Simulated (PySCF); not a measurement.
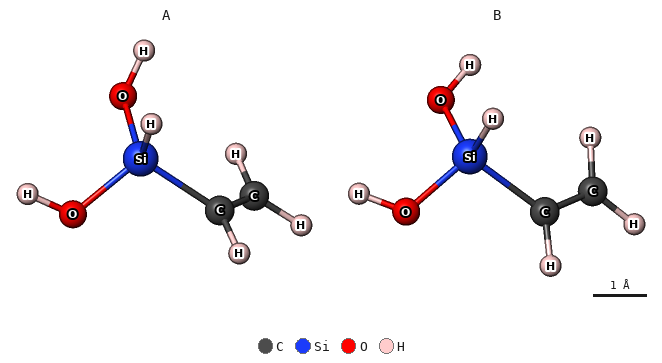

Two geometries of C₂H₆O₂Si, drawn at one scale. One is the start of a relaxation, the other its converged end. Style: ball-and-stick. Shown at a tilt.

All numbers below come from PBE0-D3(BJ)/def2-SVP geometry optimisation, gas phase (PySCF). 

Q: Which of the two is the end point?

A: Structure A is the relaxed one. The start comes from GFN2-xTB. Its atoms were then displaced at random by about 0.01 Å. The energy falls by 4.93 kcal/mol in 8 geometry steps. The atom that moves furthest after the best rigid fit is an H atom (0.63 Å). By element the largest moves are H 0.63 Å, O 0.31 Å, C 0.20 Å, Si 0.07 Å. Some distances before and after: O–Si 1.605 → 1.667 Å, C–Si 1.894 → 1.854 Å, O–Si 1.620 → 1.655 Å, C–H 1.075 → 1.096 Å. Bond angles that change, for instance: Si–O–H 122.8° → 116.4°, C–C–Si 126.5° → 121.0°, C–C–H 115.6° → 118.8°. Among other motions, groups turn about O–Si by about 35°, C–Si by about 30°, O–Si by about 25°. Cost: 32 s on 1 thread of Arm Neoverse V1, on a shared host.
